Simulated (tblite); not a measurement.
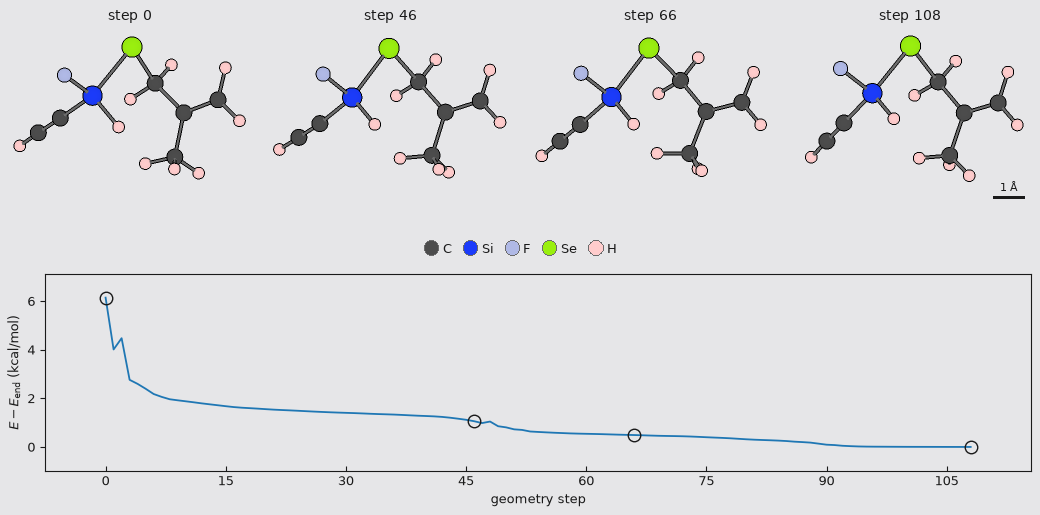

Frames of a relaxation of C6H9FSeSi, marked on the history of the run. A ball-and-stick model, seen at a tilt.

Computed with GFN2-xTB geometry optimisation, gas phase in tblite. 

What happens along the run?

Over 108 geometry steps the energy falls by 6.14 kcal/mol. An H atom moves most after the best rigid fit: 1.15 Å. Largest moves by element: H 1.15 Å, C 0.40 Å, F 0.38 Å, Si 0.09 Å, Se 0.07 Å. Some distances before and after: F–Si 1.667 → 1.605 Å, C–H 1.122 → 1.086 Å, C–Se 1.964 → 1.997 Å, C–Si 1.818 → 1.849 Å. Among the angles between lasting bonds that change: Se–Si–H 108.9° → 115.0°, Se–C–H 108.5° → 103.5°, C–C–C 120.7° → 115.8°. Among other motions, groups turn about C–C by about 55°. From step 0 to 46: an H atom moves most (0.37 Å), energy −5.08 kcal/mol. From step 46 to 66: an H atom moves most (0.40 Å), energy −0.57 kcal/mol. From step 66 to 108: an H atom moves most (0.49 Å), energy −0.49 kcal/mol.

| step | E − E(0), kcal/mol |
| --- | --- |
| 0 | 0.00 |
| 1 | -2.13 |
| 2 | -1.67 |
| 3 | -3.38 |
| 4 | -3.55 |
| 5 | -3.75 |
| 6 | -3.96 |
| 7 | -4.08 |
| 8 | -4.18 |
| 9 | -4.22 |
| 10 | -4.26 |
| 15 | -4.47 |
| 20 | -4.59 |
| 25 | -4.67 |
| 31 | -4.75 |
| 36 | -4.81 |
| 41 | -4.88 |
| 46 | -5.08 |
| 51 | -5.42 |
| 56 | -5.56 |
| 62 | -5.62 |
| 67 | -5.66 |
| 72 | -5.70 |
| 77 | -5.77 |
| 82 | -5.86 |
| 87 | -5.94 |
| 93 | -6.11 |
| 98 | -6.13 |
| 103 | -6.14 |
| 108 | -6.14 |

Timing: the GFN2-xTB geometry optimisation behind this (18 atoms in its input) needed 1.6 s of wall time on one thread of Arm Neoverse N1, with a peak memory of 0.18 GiB. The host was shared, so the time is rough.
